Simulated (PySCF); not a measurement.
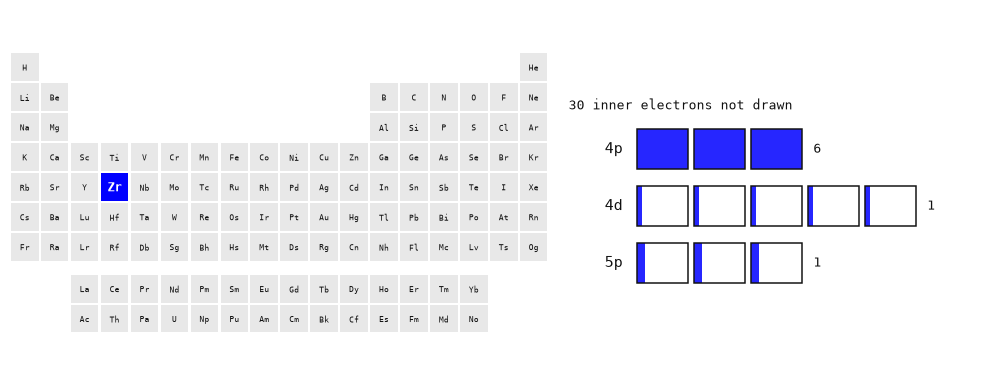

Left, the place of zirconium in the periodic table; right, the outer shells of the nominal configuration: a box for each of the 2l + 1 orbitals, shaded by the share of the shell that is filled, with the electron count at the right.

# Zr²⁺: atomic calculation

- system: Zr²⁺, configuration 1s2 2s2 2p6 3s2 3p6 3d10 4s2 4p6 4d1 5p1, multiplicity 3.
- method: unrestricted BHandHLYP, x2c-TZVPPall, spin-free X2C-1e, Gaussian nucleus (PySCF)

## Input
```python
from pyscf import gto, scf, dft, mp, cc
import basis_set_exchange as bse
mol = gto.M(atom="Zr 0 0 0", charge=2, spin=2, symmetry="D2h",
            basis=gto.basis.parse(bse.get_basis("x2c-TZVPPall", elements=["Zr"], fmt="nwchem")),
            nucmod="G")
mf = dft.UKS(mol, xc="BHANDHLYP").sfx2c1e()
mf.irrep_nelec = {'Ag': (6, 6), 'B1g': (2, 1), 'B2g': (1, 1), 'B3g': (1, 1), 'B1u': (4, 3), 'B2u': (3, 3), 'B3u': (3, 3)}
mf.kernel()
```

The script is an equivalent of what the driver set up; the driver started from orbitals of its own, so the log can be shorter than this script's would be, and it computed the properties (radii, ⟨L²⟩, response) afterwards. It held the occupations shell by shell, which the script's counts by irreducible representation don't always enforce.

Hardware: 1 CPU thread, shared host.

## Log (extracts)
```
damping factor = 0
level_shift factor = 0
DIIS = <class 'pyscf.scf.diis.CDIIS'>
diis_start_cycle = 1
diis_space = 10
diis_damp = 0
SCF conv_tol = 1e-09
SCF conv_tol_grad = None
number electrons alpha = 20  beta = 18
XC functionals = BHANDHLYP
    A. D. Becke.,  J. Chem. Phys. 98, 1372 (1993)
    Defined through Gaussian implementation.
cycle= 1 E= -3597.27004667367  delta_E= -0.0048  |g|= 0.0255  |ddm|= 0.12
cycle= 2 E= -3597.27013931034  delta_E= -9.26e-05  |g|= 0.00795  |ddm|= 0.0192
cycle= 3 E= -3597.2701452713  delta_E= -5.96e-06  |g|= 0.00115  |ddm|= 0.00408
cycle= 4 E= -3597.27014581767  delta_E= -5.46e-07  |g|= 0.00025  |ddm|= 0.00209
cycle= 5 E= -3597.27014584293  delta_E= -2.53e-08  |g|= 2.27e-05  |ddm|= 0.000398
cycle= 6 E= -3597.27014584372  delta_E= -7.84e-10  |g|= 1.88e-06  |ddm|= 7.21e-05
converged SCF energy = -3597.27014584372  <S^2> = 2.0010584  2S+1 = 3.0007055
```

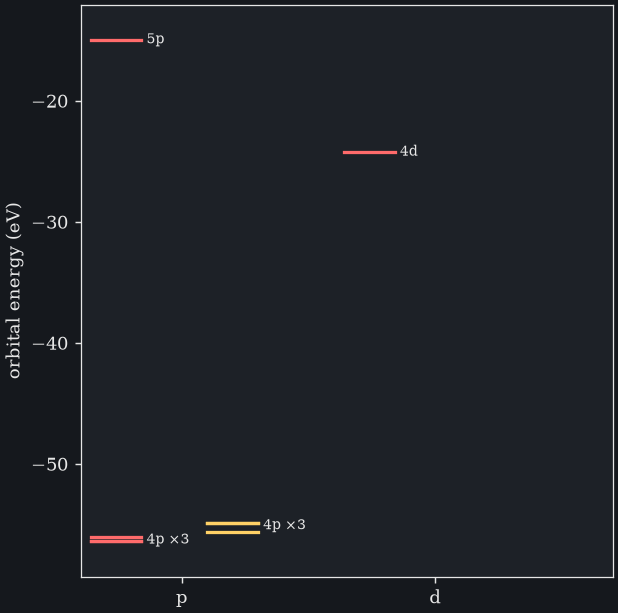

Orbital energies of the mean field, from the top down to −56.4 eV, by angular momentum, α spin at the left of each column and β at the right; ×n counts the orbitals under one label. Empty levels that the record names by l alone aren't drawn. The highest filled orbital is 5p α at −15.0 eV, the lowest empty one d α at −18.1 eV.

## Key numbers

- outcome: converged
- total energy: −3597.2701 hartree
- ⟨S²⟩: 2.001
- ⟨L²⟩: 8.02
- SCF iterations: 6
- CPU time: 2 s (integrals apart)

## Notes

The driver held the occupations shell by shell, and empty d and s levels lie below the filled 5p. This is not the ground configuration of the species. ⟨L²⟩ departs from that of the intended term, so the determinant mixes terms.
